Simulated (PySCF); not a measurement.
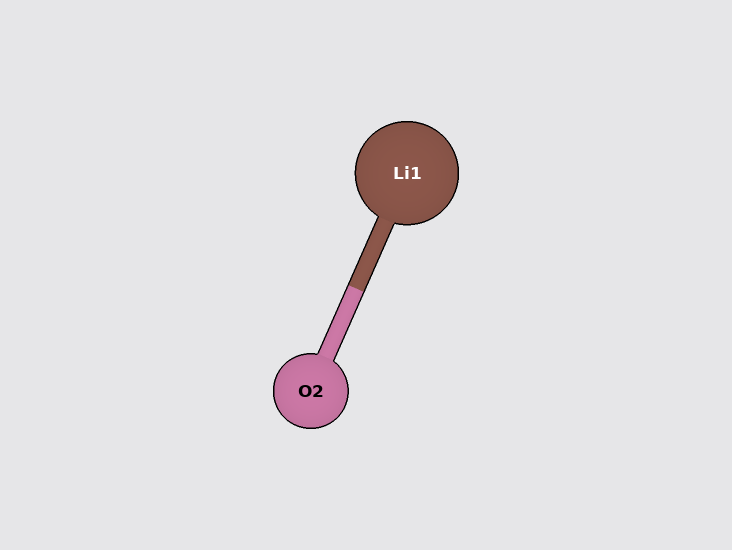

Charge 0, doublet. The geometry was computed by an optimisation with PBE0-D3(BJ)/def2-SVP. No frequency run is at hand to confirm it as a minimum. Level of theory: UHF, IGLO-III on O, def2-TZVP-core on Li, non-relativistic (PySCF 2.14.0).

Give the isotropic hyperfine couplings (Fermi-contact term alone) of Li1, O2.

| atom | isotope | a_iso (MHz) |
| --- | --- | --- |
| Li1 | 7Li | −23.2 |
| O2 | 17O | −69.2 |

The run warned: orbitally degenerate or nearly so: second-order g, spin-orbit hyperfine and D do not apply.

Run time: the PySCF run behind this (2 atoms in its input) took 0.8 s (wall time) on one thread (processor not recorded).
